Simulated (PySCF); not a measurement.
Run report: C5H10O2, NMR shielding calculation

System: C5H10O2, SMILES CC1OCCCO1.
Method: GIAO PBE0/pcSseg-1 NMR shielding, non-relativistic, IEF-PCM chloroform (PySCF 2.14.0).

The geometry comes from this level: PBE0-D3(BJ)/def2-SVP. Figures and captions count atoms from 1; the log counts them from 0 in places.

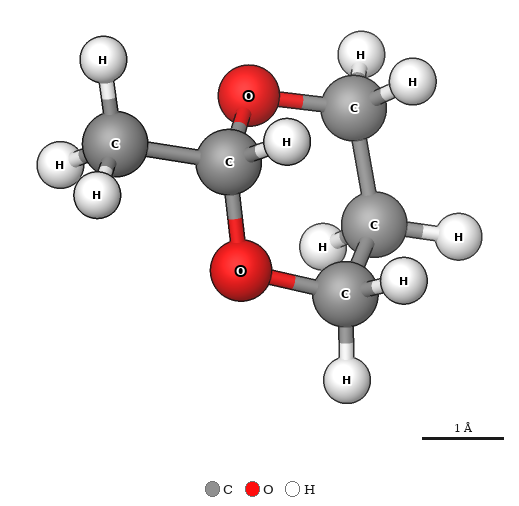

**Figure 1.** The structure as given in the input (ball-and-stick view, seen at a tilt). Bond lengths as drawn: C–C 1.50 to 1.52 Å, C–H 1.10 to 1.12 Å and C–O 1.40 to 1.41 Å.

Input:
```
{"job": {"xc": "PBE0", "basis": "pcSseg-1", "solvent": "chloroform", "kind": "nmr", "pop": false}, "charge": 0, "multiplicity": 1}
C      2.411747     0.181521     0.014656
C      0.941529     0.113044    -0.290597
O      0.296010     1.145869     0.395525
C     -1.092867     1.147673     0.172906
C     -1.692954    -0.195877     0.555966
C     -0.911535    -1.290373    -0.153170
O      0.466010    -1.144813     0.091210
H      2.945017    -0.616630    -0.518552
H      2.814219     1.158012    -0.285677
H      2.557922     0.050252     1.096001
H      0.748057     0.243722    -1.383015
H     -1.513796     1.971060     0.768079
H     -1.304792     1.363389    -0.896321
H     -1.603682    -0.335335     1.645159
H     -2.761519    -0.239722     0.290510
H     -1.197172    -2.293191     0.196423
H     -1.109193    -1.246570    -1.245757
```

The first line tells a small driver script what to run in PySCF; the rest is the geometry in Å.

Hardware: 1 CPU thread, shared host.

Launched with:
```bash
OMP_NUM_THREADS=1 python <driver script> task.json out
```

What the program printed:
```
coarse grid: 13808 points
cycle   1  E = -346.3965884950  dE =  9.826e-01  |g| = 7.365e-01  |ddm| = 3.499e+00
cycle   2  E = -346.3270281323  dE =  6.956e-02  |g| = 9.818e-01  |ddm| = 1.227e+00
cycle   3  E = -346.4948565104  dE = -1.678e-01  |g| = 8.016e-02  |ddm| = 7.640e-01
cycle   4  E = -346.4959244731  dE = -1.068e-03  |g| = 2.999e-02  |ddm| = 6.802e-02
cycle   5  E = -346.4961296792  dE = -2.052e-04  |g| = 5.190e-03  |ddm| = 2.489e-02
cycle   6  E = -346.4961352368  dE = -5.558e-06  |g| = 6.805e-04  |ddm| = 4.058e-03
final grid: 132176 points
cycle   7  E = -346.5607001082  dE = -3.526e-05  |g| = 1.440e-02  |ddm| = 3.197e-02
cycle   8  E = -346.5606648162  dE =  3.529e-05  |g| = 2.033e-02  |ddm| = 2.033e-02
cycle   9  E = -346.5607378930  dE = -7.308e-05  |g| = 1.012e-03  |ddm| = 1.239e-02
cycle  10  E = -346.5607381226  dE = -2.297e-07  |g| = 1.588e-04  |ddm| = 9.876e-04
cycle  11  E = -346.5607381282  dE = -5.615e-09  |g| = 3.487e-05  |ddm| = 1.822e-04
cycle  12  E = -346.5607381285  dE = -2.261e-10  |g| = 1.138e-05  |ddm| = 3.824e-05
```

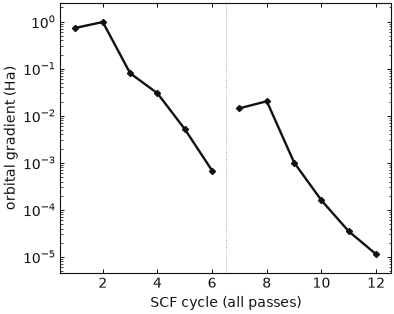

**Figure 2.** Convergence of the self-consistent field: orbital gradient against the SCF cycle. The dotted line marks the change from a coarse to the final integration grid. The first 6 cycles use a coarse grid, the final grid takes over at cycle 7, and the field converges after 12 cycles in all.

```
converged SCF energy = -346.5607381285

GIAO shielding tensors (ppm)
atom      isotropic    diamagn.    paramagn.     s11        s22        s33       span
  0 C      161.871     246.394     -84.523    143.697    154.896    187.019     43.322
  1 C       85.276     244.422    -159.146     73.635     80.602    101.590     27.955
  2 O      247.336     400.348    -153.012    180.280    254.460    307.268    126.988
  3 C      117.001     244.466    -127.465     94.843    101.653    154.507     59.664
  4 C      156.846     250.051     -93.205    146.545    154.703    169.290     22.745
  5 C      116.972     244.490    -127.518     94.788    101.632    154.495     59.707
  6 O      247.241     400.364    -153.123    180.186    254.268    307.268    127.081
  7 H       30.104      28.050       2.055     26.191     27.785     36.337     10.147
  8 H       30.104      28.039       2.065     26.192     27.780     36.340     10.148
  9 H       29.981      28.975       1.006     26.424     28.583     34.935      8.511
 10 H       26.915      31.543      -4.628     25.027     25.409     30.309      5.282
 11 H       27.223      28.787      -1.564     22.807     26.119     32.742      9.934
 12 H       27.615      30.021      -2.406     23.144     26.902     32.800      9.656
 13 H       29.364      30.233      -0.869     26.189     27.304     34.599      8.410
 14 H       30.299      29.089       1.210     26.862     26.905     37.130     10.267
 15 H       27.222      28.803      -1.581     22.809     26.115     32.743      9.934
 16 H       27.617      30.036      -2.419     23.154     26.902     32.796      9.643
```

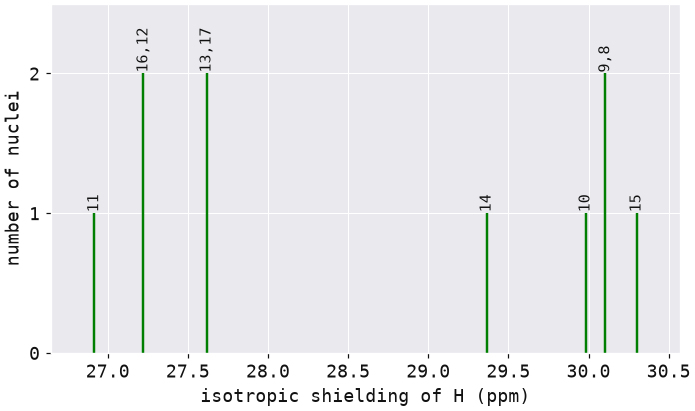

**Figure 3.** Isotropic shieldings of the hydrogen nuclei in this fixed geometry, labelled by atom number; shielding grows to the right, so chemical shift grows to the left. The least shielded is H11 (26.9 ppm), the most shielded H15 (30.3 ppm).

Summary:

```csv
quantity,value
outcome,converged
total energy,−346.560738 hartree
HOMO,−7.62 eV
LUMO,1.77 eV
dipole moment,2.28 D
"isotropic shielding, C",85.3 to 161.9 ppm
"isotropic shielding, O",247.2 to 247.3 ppm
"isotropic shielding, H",26.9 to 30.3 ppm
wall time,20 s
peak memory,1.1 GiB
```

Hardware used: one thread of Arm Neoverse V1. The machine was shared with other jobs.
